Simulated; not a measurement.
# Current across vacuum gaps: Nb(100) / 4.75 Å vacuum / Nb(100) and others, part 2 of 2

The current across several gaps between the same faces, first Nb(100) / 4.75 Å vacuum / Nb(100).

unnamed code; plane-wave DFT, PBE, PAW files; density and current solved under bias between two reservoirs (Landauer), atoms on ideal sites; PAW set soft_1.

So far, I/V at the lowest positive bias, per cell (G₀): step 2 (gap of 4.75 Å) 0.220; step 3 (another cell, gap 6.5 A, plane to plane) 0.0426.

## (4) The sweep at 3.25 Å, gap 3.25 A, plane to plane

The electrodes are moved to 3.25 Å; the physical settings stay.

The cell differs from the one that the last finished run ended in (c 66.788 → 63.538 Å).

input.yaml

```yaml
crystal:
  lattice:
    - [3.3063, 0.0, 0.0]
    - [0.0, 3.3063, 0.0]
    - [0.0, 0.0, 63.5382]
  atoms:
    - { symbol: Nb, position: [0.0, 0.0, 0.110169945] }
    - { symbol: Nb, position: [0.5, 0.5, 0.1361881514] }
    - { symbol: Nb, position: [0.0, 0.0, 0.1622063578] }
    - { symbol: Nb, position: [0.5, 0.5, 0.1882245641] }
    - { symbol: Nb, position: [0.0, 0.0, 0.2142427705] }
    - { symbol: Nb, position: [0.5, 0.5, 0.2402609769] }
    - { symbol: Nb, position: [0.0, 0.0, 0.2662791832] }
    - { symbol: Nb, position: [0.5, 0.5, 0.2922973896] }
    - { symbol: Nb, position: [0.0, 0.0, 0.318315596] }
    - { symbol: Nb, position: [0.5, 0.5, 0.3443338023] }
    - { symbol: Nb, position: [0.0, 0.0, 0.3703520087] }
    - { symbol: Nb, position: [0.5, 0.5, 0.3963702151] }
    - { symbol: Nb, position: [0.0, 0.0, 0.4223884215] }
    - { symbol: Nb, position: [0.5, 0.5, 0.4484066278] }
    - { symbol: Nb, position: [0.0, 0.0, 0.4744248342] }
    - { symbol: Nb, position: [0.0, 0.0, 0.5255751658] }
    - { symbol: Nb, position: [0.5, 0.5, 0.5515933722] }
    - { symbol: Nb, position: [0.0, 0.0, 0.5776115785] }
    - { symbol: Nb, position: [0.5, 0.5, 0.6036297849] }
    - { symbol: Nb, position: [0.0, 0.0, 0.6296479913] }
    - { symbol: Nb, position: [0.5, 0.5, 0.6556661977] }
    - { symbol: Nb, position: [0.0, 0.0, 0.681684404] }
    - { symbol: Nb, position: [0.5, 0.5, 0.7077026104] }
    - { symbol: Nb, position: [0.0, 0.0, 0.7337208168] }
    - { symbol: Nb, position: [0.5, 0.5, 0.7597390231] }
    - { symbol: Nb, position: [0.0, 0.0, 0.7857572295] }
    - { symbol: Nb, position: [0.5, 0.5, 0.8117754359] }
    - { symbol: Nb, position: [0.0, 0.0, 0.8377936422] }
    - { symbol: Nb, position: [0.5, 0.5, 0.8638118486] }
    - { symbol: Nb, position: [0.0, 0.0, 0.889830055] }
kpoints:
  mp_grid: { grid: [6, 6, 1] }
hamiltonian:
  xc: pbe
  pseudopotentials: { kind: paw, paw: { folder: soft_1 } }
scf:
  occupations: { method: fermi_dirac, width: 0.1 }
  max_iter: 80
output:
  current_voltage:
    leads: [[6, 8], [21, 23]]
    bias: [0.6]
    kmesh: [14, 14]
    de: 0.036
    electrode_ends: [14, 15]
  write_potential: true
  write_density: true
  volumetric_format: npy
```

The run is started by

```console
$ dft run input.yaml --threads 4 --pin off --max-ram 15360MiB --backend cpu --events-out ev --progress --plain --runs-dir out
```

Numbers of over 12 decimals in the logs are rounded to 6 here.

What it wrote:

```text
[...]
Crystal: 30 atoms, lattice volume = 694.575 Å³
Basis set: ecut = 420 eV, 13733 PW (Γ)
Bands: 234, of which v1, the nominal top of the filled ones, is band 195 counted from 1 (194 counted from 0)
Symmetry: 16 space group operations
[...]
k-points: 10 of 36
[...]
k-point 2: bands = [... 191 lower, 13.3264, 13.3707, 13.3759, 13.3877, 13.3954, 13.4530, 13.5300, 13.5497, ... 35 higher]
  k-point 9: bands = [... 191 lower, 13.3086, 13.4209, 13.4209, 13.8645, 13.8645, 13.9912, 13.9912, 14.2295, ... 35 higher]
--- Current–voltage curve ---
[...]
electrodes : end at 30.14 and 33.39 Å
  density    : 391 bands, filled at a thermal energy of 1.000e-1 eV; current at 300 K
[...]
At 0 V the conductance is 6.1523e-5 S, 5.6279e14 S/m².
[key lines of the parts left out:]
SCF converged after 12 iterations
Free energy (F): -136564.258434 eV
Fermi energy:    13.167922 eV
```

It took 15 min on 4 threads of Arm Neoverse V1, shared host; peak memory 7.2 GiB.

This step gave:

* free energy: -136564.2584 eV
* energy at zero smearing: -136563.5943 eV
* Fermi energy: 13.17 eV
* conductance at 0 V: 5.63e14 S/m²
* conductance at 0 V per cell: 0.7940 G₀
* current at 0.6 V: 2.59e-5 A
* voltage drop at 0.6 V: 0.4532 V
* I/V at the lowest positive bias, per cell: 0.5578 G₀

Cell area 10.932 Å². Table of current through one cell, I by bias:

```csv
bias (V),"current through one cell, I (μA)"
0.000,0
0.600,25.9
```

I/V at 0.6 V is 0.5578 G0 per cell, against 0.04264 at 6.5 Å. The conductance at 0 V is 1.4 times that: the 0 V transmission averaged over ±0.3 eV is 0.76; the step from there to 0.56 is the change of the transmission under bias.

By hand for the two widest gaps: β = ln(0.220/0.0426) / (6.5 − 4.75) Å = 0.939 Å⁻¹, and ħ²β²/8m = 0.9525 eV Å² × β² = 0.839 eV.

## (5) All levels side by side

Times are for 4 threads of Arm Neoverse V1, shared host. The series side by side:

```csv
no.,"gap (A, plane to plane)","I/V at the lowest positive bias, per cell (G₀)",current at 0.6 V (A),time,memory (GiB)
1,3.25,0.5578,2.59e-5,15 min,7.2
2,4.75,0.2204,1.02e-5,17 min,7.8
3,6.5,0.04264,1.98e-6,16 min,7.6
```

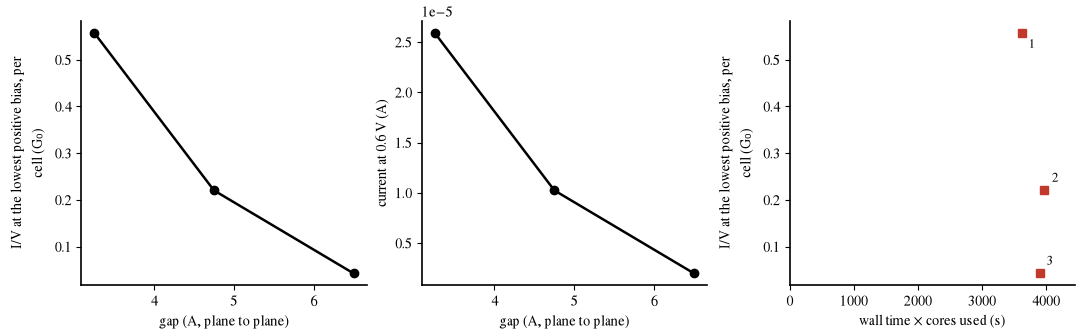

The series as plots; the last panel sets the first result against cost, with the runs numbered as in the table.

The runs together. Table of transmission per spin at 0 V, zone mean by energy, zero at the Fermi level:

```csv
energy (eV),3.25,4.75,6.5
-0.288,0.921,0.246,0.0464
-0.252,0.953,0.265,0.0518
-0.216,0.928,0.274,0.0578
-0.180,0.911,0.270,0.0461
-0.144,0.918,0.276,0.0468
-0.108,0.926,0.285,0.0492
-0.072,0.886,0.294,0.0716
-0.036,0.838,0.301,0.0741
0.000,0.777,0.310,0.0771
0.036,0.760,0.337,0.0794
0.072,0.732,0.366,0.0814
0.108,0.667,0.415,0.0792
0.144,0.630,0.380,0.0788
0.180,0.606,0.379,0.104
0.216,0.530,0.396,0.150
0.252,0.494,0.369,0.0724
0.288,0.488,0.373,0.118
```

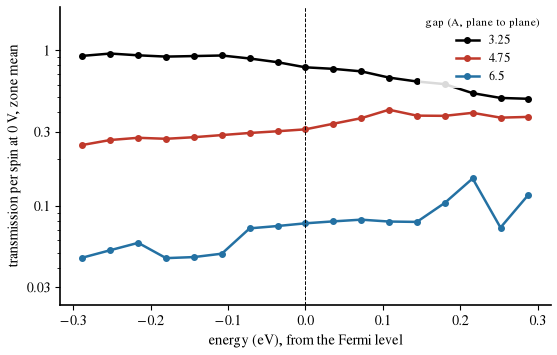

Transmission per spin at 0 V, zone mean, plotted against energy.

## (6) Results

```json
{
 "I/V at 0.6 V, gap 3.25 Å": "0.5578 G0 per cell",
 "I/V at 0.6 V, gap 4.75 Å": "0.2204 G0 per cell",
 "I/V at 0.6 V, gap 6.5 Å": "0.04264 G0 per cell",
 "decay constant β over all gaps": "0.795 Å⁻¹",
 "decay constant β between the two widest gaps": "0.939 Å⁻¹",
 "apparent barrier ħ²β²/8m from the widest gaps": "0.839 eV"
}
```

Between the two widest gaps the current (at 0.6 V) falls by a factor of 2.6 per ångström (β = 0.94 Å⁻¹), an apparent barrier of 0.84 eV. The gaps are counted from plane to plane of nuclei. Over all gaps β is 0.80 Å⁻¹, lower, since the current saturates towards contact (0.56 G0 per cell at 3.25 Å). That is far under a work function; overlap of the surface potentials can't be assumed to explain it, and resonant states of the two faces may carry the current. The conductance at 0 V is 1.4 times I/V at 3.25 Å, 1.4 times I/V at 4.75 Å and 1.8 times I/V at 6.5 Å. At 6.5 Å the 0 V transmission averaged over ±0.3 eV is 0.076; the step from there to 0.043 is the change of the transmission under bias. The decay is taken from the current. At 0.6 V the share of the bias that falls between the cuts in the two leads rises from 76 % at 3.25 Å to 98.7 % at 6.5 Å. On every other k-point the current at 6.5 Å differs by up to 29 % (at 0.6 V), so the mesh isn't converged.

[Logs are printed without paths, hosts, clocks, repeated set-up lines and the standing remarks that a program may print on its own settings, such as how far it seeks lower states.]

[Hosts, paths, dates, database ids (printed as entryN), source tags and the programs' standing remarks are cut or masked in the printed files.]
